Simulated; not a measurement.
# Sr on Re(0001): the work function

The potential energy of an electron, averaged over planes parallel to the surface, for a clean slab of Re(0001) and one with Sr on its upper face (r²SCAN). Zero is each slab's Fermi level.

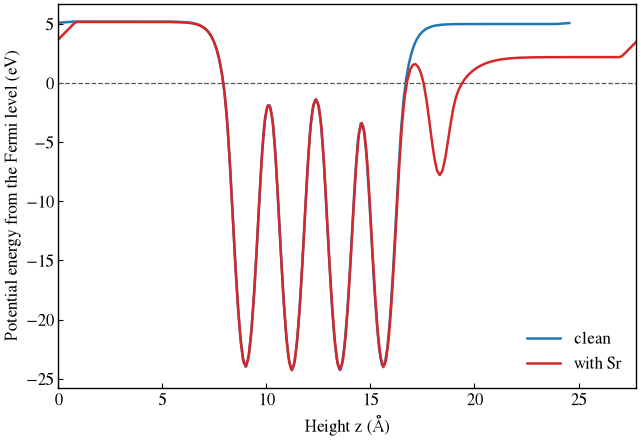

There is one Sr atom to 26.4 Å² of surface. Sr lowers the work function of the covered face from 4.99 to 2.20 eV; the bare lower face of the same slab stays at 5.17 eV. A drop means that the layer carries a dipole with its positive end outwards, of 0.41 e Å for each adsorbate. The slopes at the cell's edges are the counter-step of the dipole correction.

Unless a measurement is named, the values are calculated.

Measured cost of the runs behind these results (r2SCAN, cutoff 500 eV), all on 8 threads of Arm Neoverse V2, shared host:

| run | formula | atoms | k-mesh | wall time |
| --- | --- | --- | --- | --- |
| relaxation of atoms | Re | 4 | 12×12×1 | 14 s |
| relaxation of atoms and DOS | SrRe16 | 17 | 6×6×1 | 3.2 min |
